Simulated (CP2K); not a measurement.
# BLYP-D3(BJ)/DZVP-MOLOPT-SR-GTH (core potential) run of C2HF3 (SMILES FC=C(F)F)

Aim: the vertical ionisation energy of C2HF3 at BLYP-D3(BJ)/DZVP-MOLOPT-SR-GTH (core potential), from 2 runs. 

The calculation is run with CP2K 2026.2.

1 further run of the same task is left out (set aside as unsound or not needed).

### Step 1. Starting point

C2HF3: 6 atoms, total charge 0, spin state singlet. As SMILES, `FC=C(F)F`. The coordinates come from a PBE0-D4/def2-TZVP relaxation.

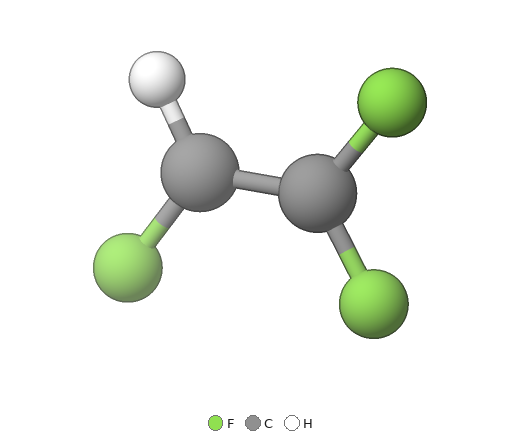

The structure, seen from a chosen angle (fluorine green, carbon grey, hydrogen white).

### Step 2. The energy at BLYP-D3(BJ)/DZVP-MOLOPT-SR-GTH (core potential)

molecule.xyz

```xyz
6

F     -0.886000    -0.775600     1.311900
C     -0.353300     0.181600     0.553600
C      0.342700    -0.121300    -0.526600
F      0.577800    -1.334100    -0.955300
F      0.885500     0.787000    -1.303100
H     -0.524600     1.198400     0.873400
```

qs.inp

```
&GLOBAL
   PROJECT qs
   RUN_TYPE ENERGY
   PRINT_LEVEL MEDIUM
&END GLOBAL
&FORCE_EVAL
   METHOD QS
   &DFT
      BASIS_SET_FILE_NAME BASIS_MOLOPT
      POTENTIAL_FILE_NAME GTH_POTENTIALS
      # Quickstep
      &QS
         METHOD GPW
         EPS_DEFAULT 1.0E-10
      &END QS
      # plane-wave cutoff in Ry
      &MGRID
         CUTOFF 400
         REL_CUTOFF 50
         NGRIDS 4
      &END MGRID
      # cluster boundary conditions
      &POISSON
         PERIODIC NONE
         POISSON_SOLVER MULTIPOLE
      &END POISSON
      &SCF
         SCF_GUESS ATOMIC
         EPS_SCF 1.0E-06
         MAX_SCF 150
         ADDED_MOS 3
         &DIAGONALIZATION
            ALGORITHM STANDARD
         &END DIAGONALIZATION
         &MIXING
            METHOD DIRECT_P_MIXING
            ALPHA 0.4
         &END MIXING
      &END SCF
      &XC
         &XC_FUNCTIONAL BLYP
         &END XC_FUNCTIONAL
         &VDW_POTENTIAL
            POTENTIAL_TYPE PAIR_POTENTIAL
            &PAIR_POTENTIAL
               TYPE DFTD3(BJ)
               PARAMETER_FILE_NAME dftd3.dat
               REFERENCE_FUNCTIONAL BLYP
               R_CUTOFF 15
            &END PAIR_POTENTIAL
         &END VDW_POTENTIAL
      &END XC
      # extra output
      &PRINT
         &MOMENTS
            PERIODIC F
            REFERENCE COM
            MAX_MOMENT 1
         &END MOMENTS
         &MO ON
            ENERGIES T
            OCCUPATION_NUMBERS T
            NDIGITS 6
            &EACH
               QS_SCF 0
            &END EACH
            ADD_LAST NUMERIC
         &END MO
         &HIRSHFELD OFF
         &END HIRSHFELD
      &END PRINT
   &END DFT
   # atoms, cell and kinds
   &SUBSYS
      # vacuum box
      &CELL
         ABC 8.8 9.5 9.6
         PERIODIC NONE
      &END CELL
      &TOPOLOGY
         COORD_FILE_NAME molecule.xyz
         COORD_FILE_FORMAT XYZ
         &CENTER_COORDINATES
         &END CENTER_COORDINATES
      &END TOPOLOGY
      &KIND F
         BASIS_SET DZVP-MOLOPT-SR-GTH-q7
         POTENTIAL GTH-BLYP-q7
      &END KIND
      &KIND C
         BASIS_SET DZVP-MOLOPT-SR-GTH-q4
         POTENTIAL GTH-BLYP-q4
      &END KIND
      &KIND H
         BASIS_SET DZVP-MOLOPT-SR-GTH-q1
         POTENTIAL GTH-BLYP-q1
      &END KIND
   &END SUBSYS
&END FORCE_EVAL
```

The run is started by

```sh
$ OMP_NUM_THREADS=1 cp2k.psmp -i qs.inp > qs.out 2>&1
```

Log:

```text
CP2K| version string:                                       CP2K version 2026.2
[...]
 GLOBAL| Method name                                                        CP2K
[...]
 GLOBAL| Run type                                                         ENERGY
[...]
 DFT| Spin restricted Kohn-Sham (RKS) calculation                            RKS
 DFT| Multiplicity                                                             1
[...]
 DFT| Charge                                                                   0
[...]
 FUNCTIONAL| BECKE88:
 FUNCTIONAL| LYP:
[...]
 QS| Method:                                                                 GPW
[...]
 QS| Density cutoff [a.u.]:                                                200.0
[...]
 QS| Relative density cutoff [a.u.]:                                        25.0
[...]
                             - Atoms:                                          6
[...]
                             - Spherical basis functions:                     70
[...]
 Number of electrons:                                                         30
[...]
     1 P_Mix/Diag. 0.40E+00    0.7     1.00826600       -84.4978745165 -8.45E+01
[...]
    15 DIIS/Diag.  0.11E-05    0.7     0.00000049       -84.6014025447 -6.68E-13
  *** SCF run converged in    15 steps ***
[...]
  Overlap energy of the core charge distribution:               0.00000157904990
  Self energy of the core charge distribution:               -222.03270666620926
  Core Hamiltonian energy:                                     63.49747923763720
  Hartree energy:                                              91.68756952054800
  Exchange-correlation energy:                                -17.74782901689164
  Dispersion energy:                                           -0.00591719881628
  Total energy:                                               -84.60140254468209
[...]
                     Mulliken Population Analysis
 #  Atom  Element  Kind  Atomic population                           Net charge
       1     F        1          7.172844                             -0.172844
       2     C        2          3.894294                              0.105706
       3     C        2          3.710551                              0.289449
       4     F        1          7.140517                             -0.140517
       5     F        1          7.139389                             -0.139389
       6     H        3          0.942406                              0.057594
 # Total charge                             30.000000                 -0.000000
[...]
  Dipole moment [Debye]
    X= -0.8341657E-01 Y=  0.1141210E+01 Z=  0.2026455E+00  Total=      1.1620601
 ENERGY| Total FORCE_EVAL ( QS ) energy [hartree]            -84.601402544682088
[...]
```

It took 11 s on 1 thread of Arm Neoverse V1, shared host; peak memory 0.69 GiB.

### Step 3. The doublet cation, same level

molecule.inp

```
&FORCE_EVAL
    METHOD QUICKSTEP
    &DFT
        BASIS_SET_FILE_NAME BASIS_MOLOPT
        POTENTIAL_FILE_NAME GTH_POTENTIALS
        CHARGE 1
        MULTIPLICITY 2
        UKS T
        &QS
            METHOD GPW
            EPS_DEFAULT 1.0E-10
        &END QS
        &MGRID
            CUTOFF 400
            REL_CUTOFF 50
            NGRIDS 4
        &END MGRID
        &POISSON
            PERIODIC NONE
            POISSON_SOLVER MULTIPOLE
        &END POISSON
        &SCF
            SCF_GUESS ATOMIC
            EPS_SCF 1.0E-06
            MAX_SCF 40
            &OT ON
                MINIMIZER DIIS
                PRECONDITIONER FULL_ALL
            &END OT
            &OUTER_SCF
                EPS_SCF 1.0E-06
                MAX_SCF 5
            &END OUTER_SCF
        &END SCF
        &XC
            &XC_FUNCTIONAL BLYP
            &END XC_FUNCTIONAL
            &VDW_POTENTIAL
                POTENTIAL_TYPE PAIR_POTENTIAL
                &PAIR_POTENTIAL
                    TYPE DFTD3(BJ)
                    PARAMETER_FILE_NAME dftd3.dat
                    REFERENCE_FUNCTIONAL BLYP
                    R_CUTOFF 15
                &END PAIR_POTENTIAL
            &END VDW_POTENTIAL
        &END XC
        &PRINT
            &MOMENTS
                PERIODIC F
                REFERENCE COM
                MAX_MOMENT 1
            &END MOMENTS
            &MO_CUBES
                NLUMO 1
                NHOMO -1
                WRITE_CUBE F
            &END MO_CUBES
            &HIRSHFELD OFF
            &END HIRSHFELD
        &END PRINT
    &END DFT
    &SUBSYS
        &CELL
            ABC [angstrom] 8.8 9.5 9.6
            PERIODIC NONE
        &END CELL
        &COORD
            F      3.514250     4.042250     6.107500
            C      4.046950     4.999450     5.349200
            C      4.742950     4.696550     4.269000
            F      4.978050     3.483750     3.840300
            F      5.285750     5.604850     3.492500
            H      3.875650     6.016250     5.669000
        &END COORD
        &KIND F
            BASIS_SET DZVP-MOLOPT-SR-GTH-q7
            POTENTIAL GTH-BLYP-q7
        &END KIND
        &KIND C
            BASIS_SET DZVP-MOLOPT-SR-GTH-q4
            POTENTIAL GTH-BLYP-q4
        &END KIND
        &KIND H
            BASIS_SET DZVP-MOLOPT-SR-GTH-q1
            POTENTIAL GTH-BLYP-q1
        &END KIND
    &END SUBSYS
&END FORCE_EVAL

&GLOBAL
    PROJECT molecule
    RUN_TYPE ENERGY
    PRINT_LEVEL MEDIUM
&END GLOBAL
```

The run is started by

```sh
$ OMP_NUM_THREADS=1 cp2k.psmp -i molecule.inp -o molecule.out
```

Log, cut to the lines that bear on the results:

```text
CP2K| version string:                                       CP2K version 2026.2
[...]
 GLOBAL| Method name                                                        CP2K
[...]
 GLOBAL| Run type                                                         ENERGY
[...]
 DFT| Spin unrestricted (spin-polarized) Kohn-Sham calculation               UKS
 DFT| Multiplicity                                                             2
[...]
 DFT| Charge                                                                   1
[...]
 FUNCTIONAL| BECKE88:
 FUNCTIONAL| LYP:
[...]
 QS| Method:                                                                 GPW
[...]
 QS| Density cutoff [a.u.]:                                                200.0
[...]
 QS| Relative density cutoff [a.u.]:                                        25.0
[...]
                             - Atoms:                                          6
[...]
                             - Spherical basis functions:                     70
[...]
 Number of electrons:                                                         15
[...]
     1 OT DIIS     0.15E+00    1.3     0.09327316       -81.8154056206 -8.18E+01
[...]
    32 OT DIIS     0.15E+00    1.4     0.00000095       -84.2359681915 -4.18E-10
  *** SCF run converged in    32 steps ***
[...]
  Overlap energy of the core charge distribution:               0.00000157904990
  Self energy of the core charge distribution:               -222.03270666620926
  Core Hamiltonian energy:                                     62.74748183870756
  Hartree energy:                                              92.38550796971050
  Exchange-correlation energy:                                -17.33033571393309
  Dispersion energy:                                           -0.00591719881628
  Total energy:                                               -84.23596819149068
[...]
                     Mulliken Population Analysis
 #  Atom  Element  Kind  Atomic population (alpha,beta) Net charge  Spin moment
       1     F        1         3.550230     3.417842     0.031928     0.132388
       2     C        2         2.054840     1.613684     0.331476     0.441156
       3     C        2         1.916611     1.641021     0.442368     0.275589
[...]
  Dipole moment [Debye]
    X= -0.6796525E+00 Y=  0.2124654E+01 Z=  0.1168779E+01  Total=      2.5183580
[...]
 HOMO - LUMO gap [eV] :    3.482513
 ENERGY| Total FORCE_EVAL ( QS ) energy [hartree]            -84.235968191490684
[...]
```

It took 47 s on 1 thread of Arm Neoverse V1, shared host; peak memory 0.88 GiB.

### Step 4. Results

At BLYP-D3(BJ)/DZVP-MOLOPT-SR-GTH (core potential):

| quantity | value |
| --- | --- |
| singlet C2HF3: total energy | -84.60140 Eh |
| singlet C2HF3: dipole moment | 1.16 D |
| singlet C2HF3: HOMO energy | -6.08 eV |
| singlet C2HF3: LUMO energy | -0.36 eV |
| singlet C2HF3: HOMO–LUMO gap | 5.72 eV |
| singlet C2HF3: dispersion energy | -15.54 kJ/mol |
| doublet cation: total energy | -84.23597 Eh |
| doublet cation: HOMO energy (highest over α and β) | -15.06 eV |
| doublet cation: LUMO energy (lowest over α and β) | -13.78 eV |
| doublet cation: dispersion energy | -15.54 kJ/mol |
| doublet cation: ⟨S²⟩ | 0.752 |
| vertical ionisation energy (to the doublet cation) | 9.944 eV |

What this shows: Removing an electron at fixed nuclei costs 9.94 eV (229 kcal/mol). −ε(HOMO) before ionisation, 6.08 eV, is 3.87 eV below this ionisation energy.
